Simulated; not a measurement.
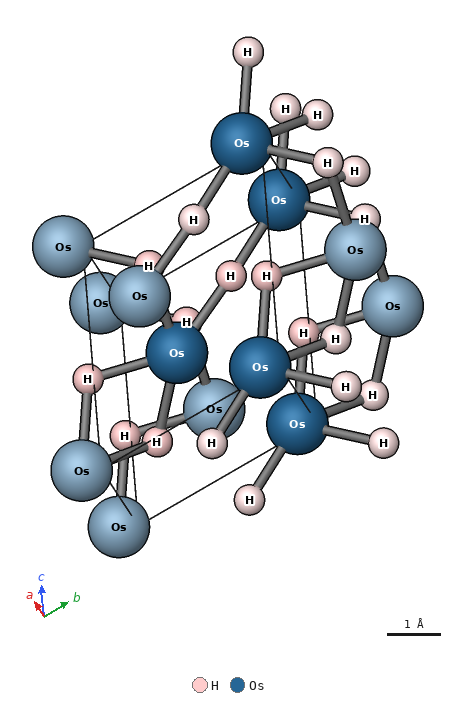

The structure (ball-and-stick view of the cell of the calculation, seen at an oblique angle; neighbours outside the cell are drawn fainter).

## Single-point calculation, with input and output: OsH$_{2}$

- system: OsH$_{2}$ (P1, 6 atoms in the cell)
- method: DFT PBE, scalar-relativistic, plane waves, PAW, no spin polarisation

The structure was made by swapping elements on the sites of another compound; it need not be a known phase. It belongs to a series of runs on one base structure; here: the structure that the rattled cuprite type (Pn-3m, No. 224) fell into. Figures and captions count atoms from 1; the log counts them from 0 in places.

## Input
```yaml
crystal:
  lattice:
    - [2.8002909931, 0.0, 0.0]
    - [1.3946360862, 4.0192824426, 0.0]
    - [1.3819169364, 1.1348195789, 3.8800224007]
  atoms:
    - { symbol: H, position: [0.383440658, 0.6723512759, 0.7092596178] }
    - { symbol: H, position: [0.9378403977, 0.9591665824, 0.4365137466] }
    - { symbol: H, position: [0.020170543, 0.3509682549, 0.7423562792] }
    - { symbol: H, position: [0.4854265155, 0.2228883646, 0.1502071205] }
    - { symbol: Os, position: [0.056846735, 0.9052768134, 0.0239551287] }
    - { symbol: Os, position: [0.6162751507, 0.3893487089, 0.4377081073] }
basis:
  ecutwfc: 420
kpoints:
  mp_grid: { grid: [8, 6, 6] }
hamiltonian:
  xc: pbe
scf:
  occupations: { method: gaussian, width: 0.1 }
  lower_state_search: "off"
output:
  forces: true
  stress: true
  eigenvalues: true
```

Command:
```bash
dft run input.yaml --threads 1 --pin off --max-ram 2560MiB --backend cpu --events-out ev --progress --plain --runs-dir out
```

## What the program printed
```
Engine: dft, x86_64-unknown-linux-gnu
Pseudopotentials: kind: paw
Pseudopotential: H, paw, valence charge 1, recommended cutoff 420 eV (normal), H.paw
Pseudopotential: Os, paw, valence charge 16, recommended cutoff 420 eV (normal), Os.paw
Functional definition: PBE
  parameter kappa = 0.804
  parameter beta = 0.06672455060314922
  exchange = pbe_x(kappa = kappa, mu = beta*pi^2/3)
  correlation = pbe_c(beta = beta)
Crystal: 6 atoms, lattice volume = 43.670 Å³
Basis set: ecut = 420 eV, 855 PW (Γ), exchange–correlation on 40×60×60 points (8 copies of the dense FFT grid, shifted against one another)
Bands: 24, of which v1, the nominal top of the filled ones, is band 18 counted from 1 (17 counted from 0)
Symmetry: 1 space group operations
Space group: P1 (ITA 1), of the structure as read, at distance tolerance 3.5e-5 Å
k-points: 148 of 288 (time reversal used)
Non-local potential: H, projectors of the file, l = 0: 2, l = 1: 1
Non-local potential: Os, projectors of the file, l = 0: 3, l = 1: 2, l = 2: 2, l = 3: 1
PAW form: soft (Blöchl's): semilocal exchange-correlation on the pseudo side does not see the compensation charge
PAW one-centre angular grid: H, 110 points (default); XC on 64 Gauss nodes
PAW one-centre angular grid: Os, 590 points (default); XC on 64 Gauss nodes
Initial density: superposition of atomic densities (neutral atoms: chi_scale 0, normalization atom), corrected by the library's trained network
Initial wavefunctions: pseudopotential atomic-orbital guess
Functional: x = pbe(κ = 0.804, μ = 0.2195149727645171), c = pbe(β = 0.06672455060314922)
SCF iter   1: F=—  HF=-22829.817699 eV  |F-HF|=—  |Δ(HF+E_count)|=         —  Δρ=1.63e-2  dr2=7.03e-2  ethr=1.77e-3  ⟨swp⟩=5.3  Hψ=13632  notcnv=0
preconditioner: auto → Kerker (q_TF=auto, 2.642 Å⁻¹)  [metal: Δε(μ)=0.003 eV  Ē_g=8.466 eV  σ=0.100 eV  W_gap=0.02  n_scr=16 (ndim 8)  ℏωp=25.1 eV  f_vac=0.000  D(μ)=1.74/eV (n_scr^D=16)]
SCF iter   2: F=—  HF=-22829.807072 eV  |F-HF|=—  |Δ(HF+E_count)|=   1.06e-2  Δρ=9.09e-3  dr2=2.25e-2  ethr=1.95e-4  ⟨swp⟩=1.0  Hψ=4736  notcnv=0
SCF iter   3: F=—  HF=-22829.801906 eV  |F-HF|=—  |Δ(HF+E_count)|=   5.17e-3  Δρ=9.69e-4  dr2=2.61e-4  ethr=6.26e-5  ⟨swp⟩=2.6  Hψ=5420  notcnv=0
SCF iter   4: F=—  HF=-22829.801893 eV  |F-HF|=—  |Δ(HF+E_count)|=   1.29e-5  Δρ=1.49e-4  dr2=8.95e-6  ethr=7.24e-7  ⟨swp⟩=2.4  Hψ=5257  notcnv=0
SCF iter   5: F=—  HF=-22829.801892 eV  |F-HF|=—  |Δ(HF+E_count)|=   1.01e-6  Δρ=3.66e-5  dr2=5.66e-7  ethr=2.48e-8  ⟨swp⟩=2.6  Hψ=5136  notcnv=0
SCF iter   6: F=-22829.801892 eV  HF=-22829.801892 eV  |F-HF|=2.42e-9  |Δ(HF+E_count)|=   4.41e-8  Δρ=7.48e-6  dr2=2.71e-8  ethr=2.78e-10  ⟨swp⟩=8.1  Hψ=14520  notcnv=0
SCF 1 converged in 6 iterations: F = -22829.801892 eV  dr2 = 2.71e-8
  greatest PAW one-centre occupation: 1.000 electrons in one spin orbital (limit 2), on the Os atom at site 5 (counted from 0), in its partial waves of l = 0
SCF converged after 6 iterations
Free energy (F): -22829.801892 eV
Harris-Foulkes:  -22829.801892 eV  (|F-HF|=2.42e-9)
Internal energy: -22829.793482 eV  (E = F + TS)
E sigma→0 (E₀):  -22829.797687 eV
Entropy (-TS):   -0.008410 eV (-1.402 meV/atom)
Fermi energy:    16.794725 eV
--- Per-component energies (eV) ---
  E_band       = -369.787738
  E_kinetic    = 1180.166636
  E_local      = -2454.537921  (includes V_loc(G=0)·N_el)
  E_nonlocal   = 1.611943
  E_hartree    = 969.562832
  E_xc         = -569.104386
  E_vxc        = -614.367772  (∫ρ·V_xc dr)
  E_paw        = -18025.718687  (= ΣΔE_a)
  E_vpaw       = -421.780623  (= ΣTr[D̂ρ^β])
  E_aug_tail   = -0.004705  (compensation charges beyond the density's cutoff)
  E_ewald      = -3931.769195
  E_smearing   = -0.008410  (= −TS)
  E_closure    = 0.000000  (closes the sum)
  Σ components = -22829.801892   (vs F -22829.801892, Δ=0.00e0)
--- Forces (eV/Å), atoms counted from 1 ---
  atom   1  H      0.00619917    -0.00425293    -0.00337048
  atom   2  H      0.00760533    -0.00137085     0.01997750
  atom   3  H     -0.01868634    -0.02523308    -0.03302587
  atom   4  H     -0.02312328     0.00628366     0.01032881
  atom   5  Os    -0.01977115     0.18908346     0.14534897
  atom   6  Os     0.04777658    -0.16450152    -0.13928027
  max |Σ_I F_I| component: 2.13e-5 eV/Å
--- Stress (GPa, compression-positive) ---
       -0.916793      -0.306913       0.044101
       -0.306913       0.374711      -1.542194
        0.044101      -1.542196       0.428175
  P = ⅓ Tr σ = -0.0380 GPa (-0.380 kbar)
--- Band table (eV; the first three rows and the last of 148) ---
  k-point 0: bands = ["-69.3562", "-69.2171", "-29.0563", "-28.8883", "-28.7215", "-28.6453", "-28.4529", "-28.3435", "4.7070", "8.8990", "10.6841", "11.4003", "12.7978", "14.4500", "14.9210", "15.1993", "16.5783", "16.9992", "17.5054", "18.9149", "19.1143", "22.2872", "23.1219", "24.4937"]
  k-point 1: bands = ["-69.3553", "-69.2180", "-29.0308", "-28.8846", "-28.7229", "-28.6424", "-28.4842", "-28.3478", "5.0389", "9.0236", "10.4650", "11.4615", "12.7765", "14.3241", "14.7390", "15.2689", "15.5759", "17.3764", "17.8804", "18.3604", "18.7458", "21.9159", "23.4536", "24.9933"]
  k-point 2: bands = ["-69.3536", "-69.2197", "-28.9781", "-28.8614", "-28.7298", "-28.6365", "-28.5607", "-28.3560", "5.9760", "8.7772", "10.1263", "11.8765", "12.7949", "13.3997", "14.5011", "15.1949", "15.5591", "16.5021", "17.1391", "17.8923", "19.5292", "22.2784", "23.5158", "25.0174"]
  k-point 147: bands = ["-69.3285", "-69.2025", "-29.0809", "-28.9160", "-28.8001", "-28.7026", "-28.6732", "-28.6018", "9.1238", "9.2385", "10.2481", "11.8018", "12.8862", "13.2212", "13.6871", "14.6108", "15.2108", "15.8792", "19.5118", "19.9235", "21.2134", "21.8696", "23.7384", "24.3272"]
```

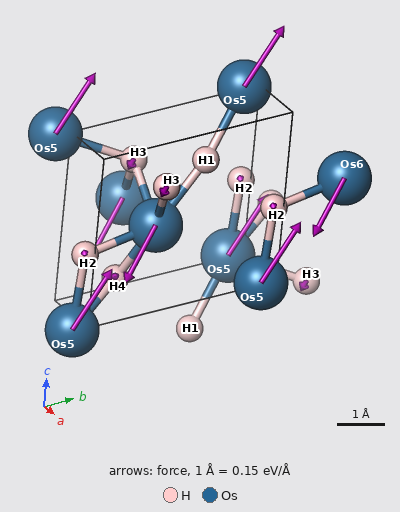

Forces on the atoms as pink arrows (ball-and-stick view of the cell of the calculation, seen slightly off an axis; bonded neighbours outside the cell are drawn too; atoms are numbered from 1 in the order of the input); the smallest are left out. The largest act on Os5 (0.24 eV/Å); Os6 (0.22 eV/Å). The geometry is not a stationary point of this energy.

## Summary

| quantity | value |
| --- | --- |
| outcome | converged |
| space group (tolerance 0.01 Å) | P1 (1) |
| electrons treated | 36 |
| free energy | −22829.8019 eV |
| Fermi energy | 16.795 eV |
| gap on the k-point mesh | none (metallic) |
| pressure | −0.04 GPa |
| largest force (length of the vector) | 0.239 eV/Å |
| hardware | 1 thread of Intel Xeon @ 2.90GHz (Ice Lake), 192 GiB of memory available, shared host |
| wall time | 9.6 s |
| peak memory | 0.46 GiB |

## Remarks

Spin–orbit coupling is left out, which matters for Os.
